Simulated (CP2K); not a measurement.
**C3H6OS (SMILES C=CS(C)=O): DFTB2**

Aim: the energy change on altering one bond length of C3H6OS at DFTB2, from 2 runs. 

Program for the calculation: CP2K 2026.2.

1 further run of the same task is left out (it didn't finish).

**1. The system as given**

C3H6OS has 11 atoms, charge 0, and is taken as a singlet. SMILES: `C=CS(C)=O`. The shape is that of a GFN2-xTB optimisation. This is one conformer, not always the lowest.

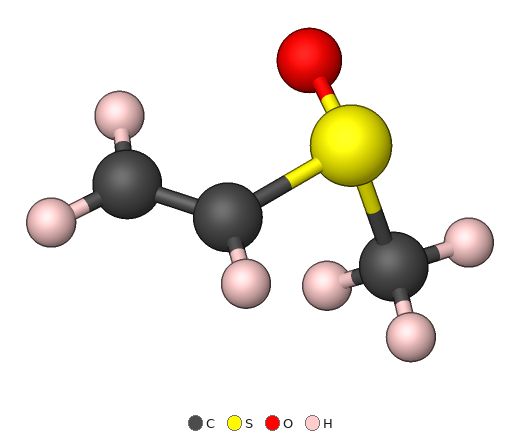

The structure, seen from a chosen angle (carbon dark grey, sulfur yellow, oxygen red, hydrogen pink).

**2. Energy and gradient at DFTB2**

Contents of job.inp:

```
&GLOBAL
   PROJECT job
   RUN_TYPE ENERGY_FORCE
   PRINT_LEVEL MEDIUM
&END

&FORCE_EVAL
   METHOD Quickstep
   &DFT
      CHARGE 0
      MULTIPLICITY 1
      &QS
         METHOD DFTB
         EPS_DEFAULT 1.0E-10
         &DFTB
            SELF_CONSISTENT T
            &PARAMETER
               PARAM_FILE_PATH DFTB/scc
               PARAM_FILE_NAME scc_parameter
               UFF_FORCE_FIELD uff_table
            &END
         &END
      &END
      &POISSON
         PERIODIC NONE
         POISSON_SOLVER ANALYTIC
      &END
      &SCF
         SCF_GUESS ATOMIC
         EPS_SCF 1.0E-07
         MAX_SCF 30
         &OT ON
            MINIMIZER DIIS
            PRECONDITIONER FULL_SINGLE_INVERSE
         &END
         &OUTER_SCF
            EPS_SCF 1.0E-07
            MAX_SCF 10
         &END
      &END
      &PRINT
         &MOMENTS
            PERIODIC F
            REFERENCE COM
            MAX_MOMENT 1
         &END
         &MO_CUBES
            NLUMO 3
            NHOMO -1
            WRITE_CUBE F
         &END
         &HIRSHFELD OFF
         &END
      &END
   &END
   &SUBSYS
      &CELL
         ABC [angstrom] 18.6 19.5 20.9
         PERIODIC NONE
      &END
      &COORD
         C     -0.741370    -0.082400     1.746370
         C      0.057270    -0.658640     0.875960
         S      1.199660     0.349890    -0.120090
         C      0.266630     0.038740    -1.694130
         O      0.932530     1.740210     0.243480
         H     -0.722220     0.993120     1.840780
         H     -1.431230    -0.622540     2.372920
         H      0.135170    -1.719140     0.703650
         H      0.766810     0.588500    -2.484480
         H      0.287260    -1.023860    -1.904980
         H     -0.750510     0.396120    -1.579510
      &END
      &TOPOLOGY
         &CENTER_COORDINATES
         &END
      &END
   &END
   &PRINT
      &FORCES ON
      &END
   &END
&END
```

Run with:

```sh
$ OMP_NUM_THREADS=1 cp2k.psmp job.inp > job.out
```

What it wrote:

```text
CP2K| version string:                                       CP2K version 2026.2
 CP2K| Input file name                                                   job.inp

 GLOBAL| Basis set file name                                           BASIS_SET
 GLOBAL| Potential file name                                           POTENTIAL
 GLOBAL| Coordinate file name                                      __STD_INPUT__
 GLOBAL| Method name                                                        CP2K
 GLOBAL| Project name                                                        job
 GLOBAL| Run type                                                   ENERGY_FORCE
 GLOBAL| FFT library                                                       FFTW3
 GLOBAL| Diagonalization library                                       ScaLAPACK
 GLOBAL| Global print level                                               MEDIUM
 GLOBAL| Total number of message passing processes                             1
 GLOBAL| Number of threads for this process                                    1
 GLOBAL| CPU model name                                 Intel(R) Xeon(R) 6975P-C

 CELL| Volume [angstrom^3]:                                          7580.430000
 CELL| Vector a [angstrom]:      18.600     0.000     0.000   |a| =    18.600000
 CELL| Vector b [angstrom]:       0.000    19.500     0.000   |b| =    19.500000
 CELL| Vector c [angstrom]:       0.000     0.000    20.900   |c| =    20.900000
 CELL| Angle (b,c), alpha [degree]:                                    90.000000
 CELL| Angle (a,c), beta  [degree]:                                    90.000000
 CELL| Angle (a,b), gamma [degree]:                                    90.000000
 CELL| Numerically orthorhombic:                                             YES
 CELL| Periodicity                                                          NONE

 GENERATE|  Preliminary Number of Bonds generated:                             0
 GENERATE|  Achieved consistency in connectivity generation.

 ATOMIC KIND INFORMATION

  1. Atomic kind: C                                     Number of atoms:       3

     AE Potential information for                                         Carbon
       Gaussian exponent of the core charge distribution:               3.373250
       Electronic configuration (s p d ...):                       4   2   0   0

  2. Atomic kind: S                                     Number of atoms:       1

     AE Potential information for                                         Sulfur
       Gaussian exponent of the core charge distribution:               1.922338
       Electronic configuration (s p d ...):                       6  10   0   0

  3. Atomic kind: O                                     Number of atoms:       1

     AE Potential information for                                         Oxygen
       Gaussian exponent of the core charge distribution:               3.753049
       Electronic configuration (s p d ...):                       4   4   0   0

  4. Atomic kind: H                                     Number of atoms:       6

     AE Potential information for                                       Hydrogen
       Gaussian exponent of the core charge distribution:              12.500000
       Electronic configuration (s p d ...):                       1   0   0   0

 MOLECULE KIND INFORMATION

 All atoms are their own molecule, skipping detailed information

 TOTAL NUMBERS AND MAXIMUM NUMBERS

  Total number of            - Atomic kinds:                                   4
                             - Atoms:                                         11
                             - Shell sets:                                     0
                             - Shells:                                        17
                             - Primitive Cartesian functions:                  0
                             - Cartesian basis functions:                     32
                             - Spherical basis functions:                     31

  Maximum angular momentum of the orbital basis functions:                     2

  LRI_AUX Basis:
  Total number of            - Shell sets:                                     0
                             - Shells:                                        17
                             - Primitive Cartesian functions:                  0
                             - Cartesian basis functions:                     32
                             - Spherical basis functions:                     31
                               Maximum angular momentum                        2

  RI_HXC Basis:
  Total number of            - Shell sets:                                     0
                             - Shells:                                        17
                             - Primitive Cartesian functions:                  0
                             - Cartesian basis functions:                     32
                             - Spherical basis functions:                     31
                               Maximum angular momentum                        2

  AUX_FIT ADMM-Basis:
  Total number of            - Shell sets:                                     0
                             - Shells:                                        17
                             - Primitive Cartesian functions:                  0
                             - Cartesian basis functions:                     32
                             - Spherical basis functions:                     31
                               Maximum angular momentum                        2

  Nuclear Basis:
  Total number of            - Quantum atomic kinds:                           0
                             - Quantum atoms:                                  0
                             - Shell sets:                                     0
                             - Shells:                                        17
                             - Primitive Cartesian functions:                  0
                             - Cartesian basis functions:                     32
                             - Spherical basis functions:                     31
                               Maximum angular momentum                        2

 MODULE QUICKSTEP: ATOMIC COORDINATES IN ANGSTROM

   Atom Kind Element         X             Y             Z       Z(eff)     Mass
      1    1 C     6      8.674415      9.657065     12.252150   4.0000  12.0107
      2    1 C     6      9.473055      9.080825     11.381740   4.0000  12.0107
      3    2 S    16     10.615445     10.089355     10.385690   6.0000  32.0650
[... 7 lines of this table left out ...]
     11    4 H     1      8.665275     10.135585      8.926270   1.0000   1.0079

 SCF PARAMETERS         Density guess:                                    ATOMIC
                        --------------------------------------------------------
                        max_scf:                                              30
                        max_scf_history:                                       0
                        max_diis:                                              4
                        --------------------------------------------------------
                        eps_scf:                                        1.00E-07
                        eps_scf_history:                                0.00E+00
                        eps_diis:                                       0.00E+00
                        eps_eigval:                                     1.00E-05
                        --------------------------------------------------------
                        level_shift [a.u.]:                             0.000000
                        --------------------------------------------------------
                        Outer loop SCF in use
                        No variables optimised in outer loop
                        eps_scf                                         1.00E-07
                        max_scf                                               10
                        No outer loop optimization
                        step_size                                       5.00E-01

 PW_GRID| Information for grid number                                          1
 PW_GRID| Cutoff [a.u.]                                                      1.0
 PW_GRID| spherical cutoff:                                                   NO
 PW_GRID|   Bounds   1             -7       7                Points:          15
 PW_GRID|   Bounds   2             -9       8                Points:          18
 PW_GRID|   Bounds   3             -9       8                Points:          18
 PW_GRID| Volume element (a.u.^3)   10.53         Volume (a.u.^3)     51155.2779
 PW_GRID| Grid span                                                    FULLSPACE

 POISSON| Solver                                                        ANALYTIC
 POISSON| Periodicity                                                       NONE

 Extrapolation method: initial_guess

 Number of electrons:                                                         30
 Number of occupied orbitals:                                                 15
 Number of molecular orbitals:                                                15

 Number of orbital functions:                                                 31
 Number of independent orbital functions:                                     31

 SCF WAVEFUNCTION OPTIMIZATION

  ----------------------------------- OT ---------------------------------------
  Minimizer      : DIIS                : direct inversion
                                         in the iterative subspace
                                         using   7 DIIS vectors
                                         safer DIIS on
  Preconditioner : FULL_SINGLE_INVERSE : inversion of
                                         H + eS - 2*(Sc)(c^T*H*c+const)(Sc)^T
  Precond_solver : DEFAULT
  stepsize       :    0.08000000                  energy_gap     :    0.08000000
  eps_taylor     :   0.10000E-15                  max_taylor     :             4
  ----------------------------------- OT ---------------------------------------

  Step     Update method      Time    Convergence         Total energy    Change
  ------------------------------------------------------------------------------
     1 OT DIIS     0.80E-01    0.0     0.19156548       -10.6034088232 -1.06E+01
     2 OT DIIS     0.80E-01    0.0     0.16927547       -11.6159293456 -1.01E+00
     3 OT DIIS     0.80E-01    0.0     0.13398052       -12.1872560656 -5.71E-01
[... 26 lines of this table left out ...]
    30 OT DIIS     0.80E-01    0.0     0.00000247       -13.1597115408 -1.55E-09

  Leaving inner SCF loop after reaching    30 steps.

  Core Hamiltonian energy:                                    -13.50696947266360
  Repulsive potential energy:                                   0.33670411307140
  Electronic energy:                                            0.01055381876651
  Dispersion energy:                                            0.00000000000000

  Total energy:                                               -13.15971154082570

  outer SCF iter =    1 RMS gradient =   0.25E-05 energy =        -13.1597115408

  ----------------------------------- OT ---------------------------------------
  Minimizer      : DIIS                : direct inversion
                                         in the iterative subspace
                                         using   7 DIIS vectors
                                         safer DIIS on
  Preconditioner : FULL_SINGLE_INVERSE : inversion of
                                         H + eS - 2*(Sc)(c^T*H*c+const)(Sc)^T
  Precond_solver : DEFAULT
  stepsize       :    0.08000000                  energy_gap     :    0.08000000
  eps_taylor     :   0.10000E-15                  max_taylor     :             4
  ----------------------------------- OT ---------------------------------------

  Step     Update method      Time    Convergence         Total energy    Change
  ------------------------------------------------------------------------------
     1 OT DIIS     0.80E-01    0.0     0.00000291       -13.1597115414 -6.07E-10
     2 OT DIIS     0.80E-01    0.0     0.00000201       -13.1597115417 -2.66E-10
     3 OT DIIS     0.80E-01    0.0     0.00000046       -13.1597115419 -2.48E-10
     4 OT DIIS     0.80E-01    0.0     0.00000018       -13.1597115420 -1.22E-11
     5 OT DIIS     0.80E-01    0.0     0.00000008       -13.1597115420 -1.97E-12

  *** SCF run converged in     5 steps ***

  Core Hamiltonian energy:                                    -13.50696932404924
  Repulsive potential energy:                                   0.33670411307140
  Electronic energy:                                            0.01055366901653
  Dispersion energy:                                            0.00000000000000

  Total energy:                                               -13.15971154196132

  outer SCF iter =    2 RMS gradient =   0.80E-07 energy =        -13.1597115420
  outer SCF loop converged in   2 iterations or   35 steps

 MULLIKEN POPULATION ANALYSIS

  # Atom   Element   Kind        Atomic population                    Net charge
       1                1                 4.149400                     -0.149400
       2                1                 4.093918                     -0.093918
       4                1                 4.210713                     -0.210713
[... 7 lines of this table left out ...]
      11                4                 0.910082                      0.089918
 # Total charge                          30.000000                      0.000000

 TB_DIPOLE| Dipole type                                             non-periodic
 TB_DIPOLE| Ref. Point [Bohr]      18.77108310      19.01763101      20.06547337
 TB_DIPOLE| Moment [a.u.]          -0.23101404      -0.66235842      -0.18272929
 TB_DIPOLE| Moment [Debye]         -0.58717906      -1.68354701      -0.46445149
 TB_DIPOLE| Derivative [a.u.]       0.00000000       0.00000000       0.00000000

 *** WARNING in qs_scf_post_tb.F:608 :: Printing of MO cube files not ***
 *** implemented for TB methods.                                      ***

 ENERGY| Total FORCE_EVAL ( QS ) energy [hartree]            -13.159711541961737

 FORCES| Atomic forces [hartree/bohr]
 FORCES|   Atom     x               y               z               |f|
 FORCES|      1 -8.82443079E-03  1.11933806E-02  1.09223615E-02   1.79571804E-02
 FORCES|      2  2.77200437E-02 -4.18835669E-03 -2.24356952E-02   3.59068736E-02
 FORCES|      3 -1.36225293E-02 -2.05719695E-02 -1.82431048E-03   2.47408032E-02
[... 8 lines of this table left out ...]
 FORCES| Sum     2.60208521E-17 -1.17961196E-16 -1.73472348E-18
 FORCES| Total atomic force                                       1.20809511E-16

 MEMORY| Estimated peak process memory [MiB]                                 188

 -------------------------------------------------------------------------------
 ----                             MULTIGRID INFO                            ----
 -------------------------------------------------------------------------------
 total grid count     :             0              cutoff [a.u.]            1.00

 -------------------------------------------------------------------------------
 -                                                                             -
 -                                T I M I N G                                  -
 -                                                                             -
 -------------------------------------------------------------------------------
 SUBROUTINE                       CALLS  ASD         SELF TIME        TOTAL TIME
                                MAXIMUM       AVERAGE  MAXIMUM  AVERAGE  MAXIMUM
 CP2K                                 1  1.0    0.004    0.004    0.291    0.291
 qs_forces                            1  2.0    0.000    0.000    0.248    0.248
 qs_energies                          1  3.0    0.000    0.000    0.247    0.247
 scf_env_do_scf                       1  4.0    0.000    0.000    0.243    0.243
 scf_env_do_scf_inner_loop           35  5.0    0.002    0.002    0.224    0.224
 qs_scf_new_mos                      35  6.0    0.000    0.000    0.207    0.207
 qs_scf_loop_do_ot                   35  7.0    0.000    0.000    0.207    0.207
 ot_scf_mini                         35  8.0    0.000    0.000    0.197    0.197
 dbcsr_multiply_generic             745 11.0    0.010    0.010    0.176    0.176
 ot_mini                             35  9.0    0.000    0.000    0.120    0.120
 qs_ot_get_derivative                35 10.0    0.000    0.000    0.100    0.100
 make_m2s                          1490 12.0    0.006    0.006    0.087    0.087
 qs_ot_get_derivative_diag           29 11.0    0.000    0.000    0.069    0.069
 make_images                       1490 13.0    0.013    0.013    0.055    0.055
 qs_ot_get_p                         37  8.9    0.000    0.000    0.053    0.053
 -------------------------------------------------------------------------------

 -------------------------------------------------------------------------------
```

Wall time 1.2 s (1 thread of Intel Xeon 6975P-C (Granite Rapids), shared host); peak memory 0.19 GiB.

(Continued in part 2 of 2.)
